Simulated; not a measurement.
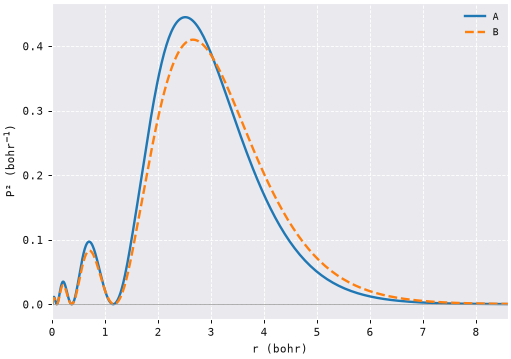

The V⁺ ion was computed in two configurations: [Ar] 3d2 4s2; [Ar] 3d3 4s1. Computed with the in-house radial solver: scalar-relativistic Kohn-Sham, SCAN, spin-unpolarised, spherical densities, finite nucleus.

The plot shows P² of the 4s orbital in both runs (large components where relativistic).

> Assign A and B.

A is [Ar] 3d2 4s2 (⟨r⟩ = 2.89 bohr, eigenvalue −12.7 eV); B is [Ar] 3d3 4s1 (⟨r⟩ = 3.07 bohr, eigenvalue −11.0 eV). The orbital is smaller where the other electrons screen the nucleus less.

Run times: of two timed runs behind this, the shorter took 0.08 s of wall time and the longer 0.24 s, on one thread (processor not recorded).
